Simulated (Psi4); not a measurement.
**Run report: C2H4F2, single-point calculation**

The run: single-point calculation of C2H4F2. Method and program: wB97X-D/def2-SVP, RKS (Psi4 1.11).

The geometry comes from this level: PBE0-D4/def2-TZVP.

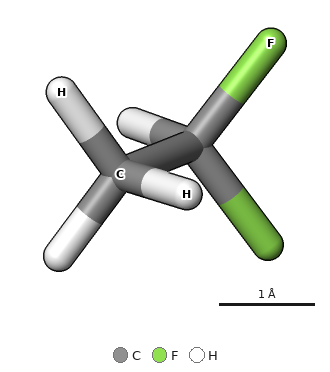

**Figure 1.** The structure (stick view, seen at a tilt).

## Input file (job.inp)
```
memory 1.6 GB

molecule {
  C      0.003300     0.777600     0.023300
  C     -0.052000    -0.718200    -0.008200
  F      0.925500    -1.243400     0.779100
  F      0.168200    -1.172100    -1.271900
  H      0.981400     1.111900    -0.325400
  H     -0.157200     1.132800     1.041800
  H     -0.771000     1.190600    -0.624000
  H     -1.006100    -1.136400     0.329500
  symmetry c1
}

set basis def2-SVP
set scf_type df
set orbital_optimizer_package ooo

e_tot, wfn = energy("wb97x-d", return_wfn=True)
```

Launch command:
```bash
psi4 -i job.inp -o job.out -n 1
```

## Log
```
Psi4 1.11 release

   => Loading Basis Set <=

    Name: DEF2-SVP
    Role: ORBITAL
    Keyword: BASIS

   => WB97X-D: Empirical Dispersion <=

    Chai and Head-Gordon Dispersion Correction

        s6 =       1.000000

         ---------------------------------------------------------
                                   SCF
                              RKS Reference
                        1 Threads,   1525 MiB Core
         ---------------------------------------------------------

  ==> Geometry <==

    Molecular point group: c1
    Full point group: C1

    Geometry (in Angstrom), charge = 0, multiplicity = 1:

       Center              X                  Y                   Z               Mass
    ------------   -----------------  -----------------  -----------------  -----------------
         C           -0.287997117223     1.426731955686     0.155910371063    12.000000000000
         C           -0.343297117223    -0.069068044314     0.124410371063    12.000000000000
         F            0.634202882777    -0.594268044314     0.911710371063    18.998403162730
         F           -0.123097117223    -0.522968044314    -1.139289628937    18.998403162730
         H            0.690102882777     1.761031955686    -0.192789628937     1.007825032230
         H           -0.448497117223     1.781931955686     1.174410371063     1.007825032230
         H           -1.062297117223     1.839731955686    -0.491389628937     1.007825032230
         H           -1.297397117223    -0.487268044314     0.462110371063     1.007825032230

  Running in c1 symmetry.

  Rotational constants: A =      0.31832  B =      0.30108  C =      0.17357 [cm^-1]
  Rotational constants: A =   9542.84746  B =   9026.21239  C =   5203.55784 [MHz]
  Nuclear repulsion =  132.710581920423635

  Charge       = 0
  Multiplicity = 1
  Electrons    = 34
  Nalpha       = 17
  Nbeta        = 17

  ==> Algorithm <==

  SCF Algorithm Type is DF.
  DIIS enabled.
  MOM disabled.
  Fractional occupation disabled.
  Guess Type is SAD.
  Energy threshold   = 1.00e-06
  Density threshold  = 1.00e-06
  Integral threshold = 1.00e-12

  ==> Primary Basis <==

  Basis Set: DEF2-SVP
    Blend: DEF2-SVP
    Number of shells: 36
    Number of basis functions: 76
    Number of Cartesian functions: 80
    Spherical Harmonics?: true
    Max angular momentum: 2

  ==> DFT Potential <==

   => LibXC <=

    Version 7.1.2

   => Composite Functional: WB97X-D <=

    wB97X-D Hyb-GGA Exchange-Correlation Functional

    Deriv               =              1
    GGA                 =           TRUE
    Meta                =          FALSE

    Exchange Hybrid     =           TRUE
    MP2 Hybrid          =          FALSE

   => Exchange-Correlation Functionals <=

    1.0000   wB97X-D range-separated functional

   => Exact (HF) Exchange <=

    0.7780            HF,LR [omega = 0.2000]
    0.2220               HF

   => LibXC Density Thresholds  <==

    XC_HYB_GGA_XC_WB97X_D:  1.00E-14

   => Molecular Quadrature <=

    Radial Scheme          =       TREUTLER
    Pruning Scheme         =           NONE
    Nuclear Scheme         =       TREUTLER

    Blocking Scheme        =         OCTREE
    BS radius alpha        =              1
    Pruning alpha          =              1
    Radial Points          =             75
    Spherical Points       =            302
    Total Points           =         172607
    Total Blocks           =           1362
    Max Points             =            256
    Max Functions          =             75
    Weights Tolerance      =       1.00E-15

   => Loading Basis Set <=

    Name: (DEF2-SVP AUX)
    Role: JKFIT
    Keyword: DF_BASIS_SCF

  ==> Integral Setup <==

  DFHelper Memory: AOs need 0.051 GiB; user supplied 0.792 GiB.
  SCF_SUBTYPE=INCORE selected. In-core MEM_DF algorithm will be used.
  Using in-core AOs.

  ==> MemDFJK: Density-Fitted J/K Matrices <==

    J tasked:                   Yes
    K tasked:                   Yes
    wK tasked:                  Yes
    Omega:                2.000E-01
    Memory [MiB]:               811
    Algorithm:                 Core
    Schwarz Cutoff:           1E-12
    Mask sparsity (%):       0.1385
    Fitting Condition:        1E-10

   => Auxiliary Basis Set <=

  Basis Set: (DEF2-SVP AUX)
    Blend: DEF2-UNIVERSAL-JKFIT
    Number of shells: 124
    Number of basis functions: 376
    Number of Cartesian functions: 444
    Spherical Harmonics?: true
    Max angular momentum: 4

  Cached 100.0% of DFT collocation blocks in 0.325 [GiB].

  Minimum eigenvalue in the overlap matrix is 3.7875964913E-03.
  Reciprocal condition number of the overlap matrix is 6.9294420266E-04.
    Using symmetric orthogonalization.

  ==> Pre-Iterations <==

  SCF Guess: Superposition of Atomic Densities via on-the-fly atomic UHF (no occupation information).

   -------------------------
    Irrep   Nso     Nmo
   -------------------------
     A         76      76
   -------------------------
    Total      76      76
   -------------------------

  ==> Iterations <==

                           Total Energy        Delta E     RMS |[F,P]|

   @DF-RKS iter SAD:  -277.52342002838770   -2.77523e+02   0.00000e+00
   @DF-RKS iter   1:  -277.90532600651028   -2.77905e+02   6.61048e-03 ADIIS+DIIS
   @DF-RKS iter   2:  -277.95646475286378   -5.11387e-02   5.23000e-03 EDIIS+DIIS
   @DF-RKS iter   3:  -278.01627743213169   -5.98127e-02   6.48558e-04 EDIIS+DIIS
   @DF-RKS iter   4:  -278.01703407769929   -7.56646e-04   2.77720e-04 EDIIS+DIIS
   @DF-RKS iter   5:  -278.01721630001271   -1.82222e-04   3.29433e-05 DIIS
   @DF-RKS iter   6:  -278.01721968145318   -3.38144e-06   1.24195e-05 DIIS
   @DF-RKS iter   7:  -278.01722023024570   -5.48793e-07   2.84790e-06 DIIS
   @DF-RKS iter   8:  -278.01722025684228   -2.65966e-08   6.19420e-07 Converged
  Energy and wave function converged.

  ==> Post-Iterations <==

   Electrons on quadrature grid:
      Ntotal   =   34.0000064299 ; deviation = 6.430e-06

    Orbital Energies [Eh]
    ---------------------

    Doubly Occupied:

       1A    -24.812058     2A    -24.811948     3A    -10.451538
       4A    -10.307714     5A     -1.331657     6A     -1.268723
       7A     -0.868275     8A     -0.736623     9A     -0.643012
      10A     -0.631007    11A     -0.592978    12A     -0.520783
      13A     -0.506126    14A     -0.493682    15A     -0.479684
      16A     -0.471932    17A     -0.421108

    Virtual:

      18A      0.149131    19A      0.176023    20A      0.192933
      21A      0.213326    22A      0.233651    23A      0.274545
      24A      0.313809    25A      0.517779    26A      0.556363
      27A      0.557771    28A      0.571088    29A      0.581429
      30A      0.675732    31A      0.698742    32A      0.706280
      33A      0.747235    34A      0.756452    35A      0.775687
      36A      0.925472    37A      1.149738    38A      1.162051
      39A      1.202284    40A      1.260309    41A      1.393620
      42A      1.405767    43A      1.431708    44A      1.581750
      45A      1.595649    46A      1.601475    47A      1.615716
      48A      1.817519    49A      1.819684    50A      1.823374
      51A      1.882964    52A      1.885895    53A      1.930294
      54A      1.932437    55A      2.083096    56A      2.102605
      57A      2.143727    58A      2.240238    59A      2.272637
      60A      2.486593    61A      2.569438    62A      2.578996
      63A      2.855515    64A      2.896432    65A      2.979462
      66A      3.020639    67A      3.160403    68A      3.168012
      69A      3.185235    70A      3.213988    71A      3.217298
      72A      3.457165    73A      3.513447    74A      3.583286
      75A      3.819460    76A      3.943222

    Final Occupation by Irrep:
              A
    DOCC [    17 ]
    NA   [    17 ]
    NB   [    17 ]

  @DF-RKS Final Energy:  -278.01923300020570

   => Energetics <=

    Nuclear Repulsion Energy =            132.7105819204236354
    One-Electron Energy =                -646.9458498906677733
    Two-Electron Energy =                 259.4489320682450284
    DFT Exchange-Correlation Energy =     -23.2308843548430595
    Empirical Dispersion Energy =          -0.0020127433634901
    VV10 Nonlocal Energy =                  0.0000000000000000
    Total Energy =                       -278.0192330002057020

Computation Completed

Properties will be evaluated at   0.000000,   0.000000,   0.000000 [a0]

Properties computed using the SCF density matrix

 Multipole Moments:

 ------------------------------------------------------------------------------------
     Multipole            Electronic (a.u.)      Nuclear  (a.u.)        Total (a.u.)
 ------------------------------------------------------------------------------------

 L = 1.  Multiply by 2.5417464519 to convert [e a0] to [Debye]
 Dipole X            :          1.9133339           -2.4677971           -0.5544632
 Dipole Y            :         -5.0279160            5.6432636            0.6153476
 Dipole Z            :         -0.8811724            1.1074789            0.2263066
 Magnitude           :                                                    0.8586598

 ------------------------------------------------------------------------------------

	total time  =          4 seconds =       0.07 minutes

    Psi4 run time: 0:00:03.59
```

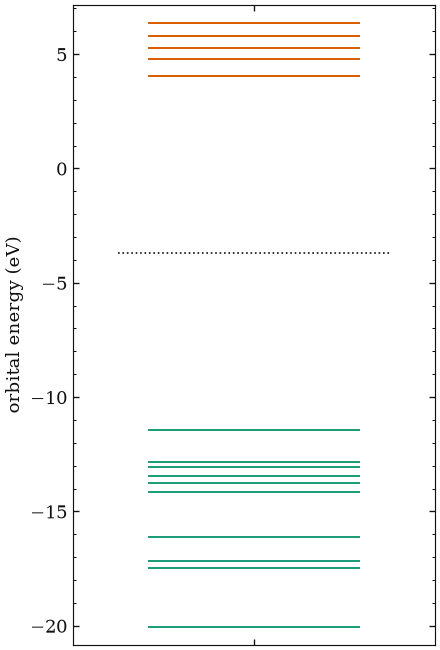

**Figure 2.** Orbital energies near the frontier; the dotted line parts filled from empty levels, and levels within 0.02 eV of each other stand side by side. Highest filled −11.46 eV, lowest empty 4.06 eV, 15.52 eV apart.

## Summary

```tsv
quantity	value
outcome	converged
total energy	−278.019233 hartree
dispersion energy	−0.002013 hartree
basis functions	76
HOMO	−11.46 eV
LUMO	4.06 eV
dipole moment	2.18 D
hardware	1 thread of Intel Xeon (Granite Rapids), 16 GiB of memory available, shared host
wall time	4.5 s
peak memory	0.57 GiB
```
